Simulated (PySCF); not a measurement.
**Run report: CHCl3, single-point calculation**

System: CHCl3 (chloroform), SMILES ClC(Cl)Cl.
Method: RPA (PBE)/6-311+G**, RKS (PySCF 2.14.0).

The geometry comes from this level: GFN2-xTB.

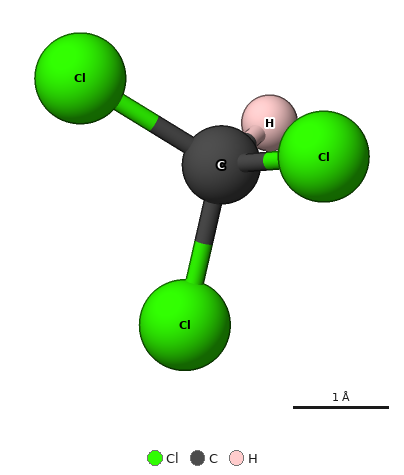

**Figure 1.** The input geometry (ball-and-stick view, seen at a tilt). Bond lengths as drawn: C–Cl 1.77 Å and C–H 1.09 Å.

The input (job.py):
```python
# chloroform
from pyscf import gto, dft
from pyscf.gw.rpa import RPA

mol = gto.M(
    atom='''
Cl      -0.678410       0.381220       1.549280
C        0.058690       0.102080      -0.034530
Cl       1.227150      -1.223440       0.060520
Cl      -1.189720      -0.268830      -1.232630
H        0.582280       1.008980      -0.342660
''',
    basis='6-311+g**',
    charge=0,
    max_memory=1860,
    spin=0,
    verbose=3,
)

mf = dft.RKS(mol)
mf.xc = 'pbe'
mf.conv_tol = 1e-10
mf.grids.level = 5
mf.kernel()
if not mf.converged:
    mf = mf.newton().run(mf.mo_coeff, mf.mo_occ)

rpa = RPA(mf, frozen=16)
rpa.kernel()
e_exx = mf.to_hf().energy_tot(mf.make_rdm1())
e_final = e_exx + rpa.e_corr
print('E = %.10f Eh' % e_final)
```

Command:
```bash
OMP_NUM_THREADS=1 python job.py
```

The program's output:
```
converged SCF energy = -1418.72743591755
E(RPA) = -1417.81522415138  E_corr = -0.908160391244174  E_hf = -1416.90706376013
E = -1417.8235190965 Eh
```

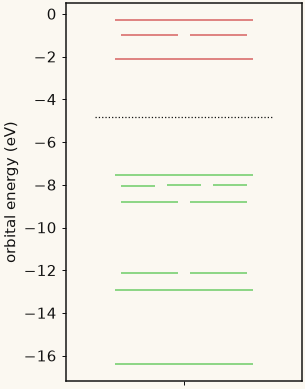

**Figure 2.** Orbital energies near the frontier (SCF reference); the dotted line parts filled from empty levels, and levels within 0.02 eV of each other stand side by side. Highest filled −7.53 eV, lowest empty −2.11 eV, 5.42 eV apart.

Results in brief:

```tsv
quantity	value
outcome	converged
total energy	−1417.823519 hartree
SCF energy	−1418.727436 hartree
correlation energy	−0.908160 hartree
basis functions	118
HOMO of the SCF reference	−7.53 eV
LUMO of the SCF reference	−2.11 eV
hardware	1 thread of Arm Neoverse V2, 24 GiB of memory available, shared host
wall time	23 s
peak memory	0.65 GiB
```
